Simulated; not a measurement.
Input file:

```
crystal:
  periodic: [false, false, false]
  atoms:
    - { symbol: C, position_ang: [-1.8713, -0.2304, 0.3154] }
    - { symbol: O, position_ang: [-1.1443, -0.6858, -0.7535] }
    - { symbol: Ge, position_ang: [0.484, -0.9888, -0.1308] }
    - { symbol: C, position_ang: [1.5671, 0.7013, 0.0309] }
    - { symbol: O, position_ang: [1.5373, 1.327, -1.225] }
    - { symbol: H, position_ang: [-1.5158, 0.7948, 0.6817] }
    - { symbol: H, position_ang: [-1.9773, -0.9273, 1.1304] }
    - { symbol: H, position_ang: [-2.9053, 0.0264, -0.0821] }
    - { symbol: H, position_ang: [1.2749, -1.904, -1.0581] }
    - { symbol: H, position_ang: [0.4506, -1.6777, 1.2944] }
    - { symbol: H, position_ang: [1.0004, 1.3414, 0.818] }
    - { symbol: H, position_ang: [2.5484, 0.4791, 0.381] }
    - { symbol: H, position_ang: [0.5718, 1.7094, -1.3877] }
basis:
  gaussian: { orbitals: def2-SVP }
hamiltonian:
  xc: pbe0
  dispersion: d4
relax:
  f_tol: 0.015
  max_steps: 40
output:
  orbitals: {}
```

Run with:

```sh
dft run input.yaml --threads 2 --pin off --max-ram 3072MiB --backend cpu --events-out ev --progress --plain --runs-dir out
```

The fields are those of the relaxed geometry.

The calculation used an electronic-structure code, RKS PBE0-D4/def2-SVP.

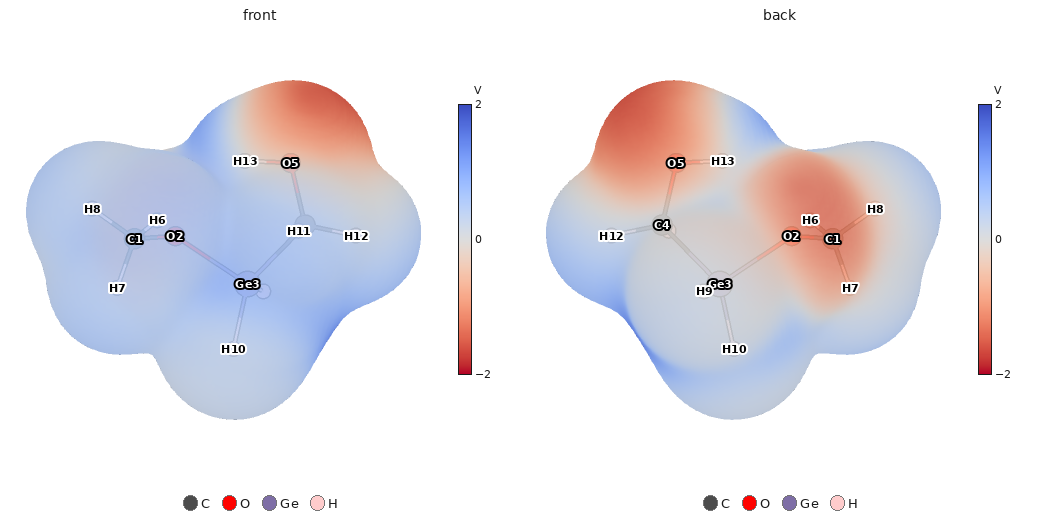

C2H8GeO2 (SMILES C[O][GeH2][CH2]O). The molecular electrostatic potential painted on the density surface at 0.001 e/bohr³, seen from the front and from behind; the colour scale runs from red (negative) to blue (positive).

**Which sites attract a positive test charge, and which a negative one?**

A positive charge is drawn to the negative regions and a negative charge to the positive ones. The most negative region (about −1.5 V) lies over O5, the most positive (about +1.3 V) over Ge3. O5 is a likely acceptor of a hydrogen bond.

Timing: the PBE0-D4/def2-SVP relaxation behind this (13 atoms in its input) needed 40 s (wall time) on 2 threads of Arm Neoverse V2, with a peak memory of 0.33 GiB. The host was shared, and the program was a development build.
